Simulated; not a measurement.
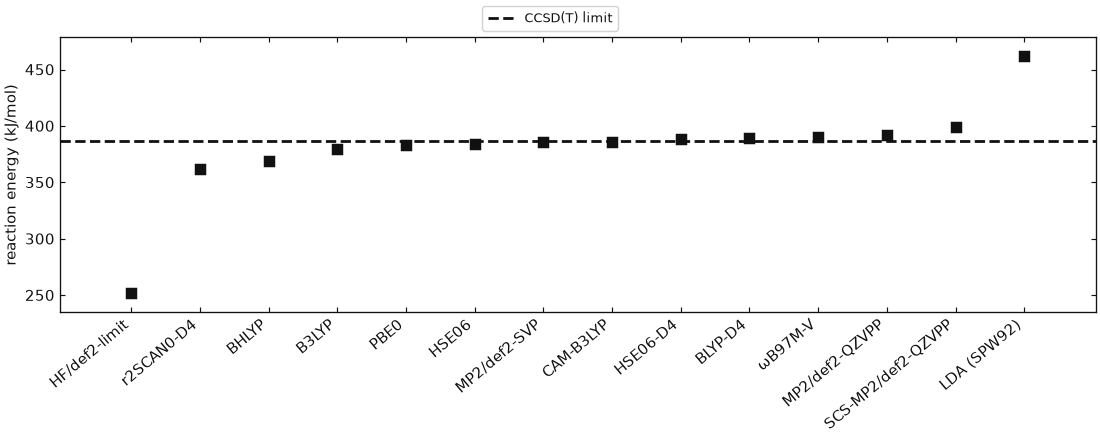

Electronic reaction energy of C₂H₉NO₂Zr (C[O][Zr]([CH3])([NH2])[OH]) → CH₂ ([CH2]) [triplet] + CH₇NO₂Zr ([CH3][Zr]([NH2])([OH])[OH]) (SMILES in brackets) at several levels (functionals in def2-TZVPP unless a basis is named), isolated molecules at PBE0-D4 triple-zeta geometries, minima by their frequencies, no zero-point or thermal terms. The line is frozen-core CCSD(T) at the basis limit (MP2 extrapolated from triple and quadruple zeta, plus CCSD(T) less MP2 in a smaller set). No dispersion term is added to BHLYP, B3LYP, PBE0, HSE06 and CAM-B3LYP. The distance of MP2/def2-SVP, MP2/def2-QZVPP and SCS-MP2/def2-QZVPP to the limit includes basis error. Core potentials past Kr. The limit lies 6.6 kJ/mol from CCSD(T)/def2-TZVPP, so the line itself is uncertain by a part of that.

What range do the values span, the line included?

From 251.6 kJ/mol (HF/def2-limit) to 461.9 kJ/mol (LDA (SPW92)).

Give the values.

| level | kJ/mol | less CCSD(T) limit |
| --- | --- | --- |
| HF/def2-limit | 251.6 | −135.4 |
| r2SCAN0-D4 | 362.1 | −24.9 |
| BHLYP | 368.8 | −18.2 |
| B3LYP | 379.6 | −7.4 |
| PBE0 | 383.0 | −4.0 |
| HSE06 | 383.9 | −3.2 |
| MP2/def2-SVP | 385.7 | −1.3 |
| CAM-B3LYP | 386.0 | −1.1 |
| HSE06-D4 | 388.2 | 1.1 |
| BLYP-D4 | 389.4 | 2.4 |
| ωB97M-V | 390.3 | 3.3 |
| MP2/def2-QZVPP | 392.4 | 5.3 |
| SCS-MP2/def2-QZVPP | 398.8 | 11.8 |
| LDA (SPW92) | 461.9 | 74.8 |
| CCSD(T) limit | 387.0 | 0.0 |

Caveats: outer-core shells are correlated without core-valence functions, which makes the correlated values less sure; one conformer of each flexible molecule; other spin states of the triplet species weren't compared here.
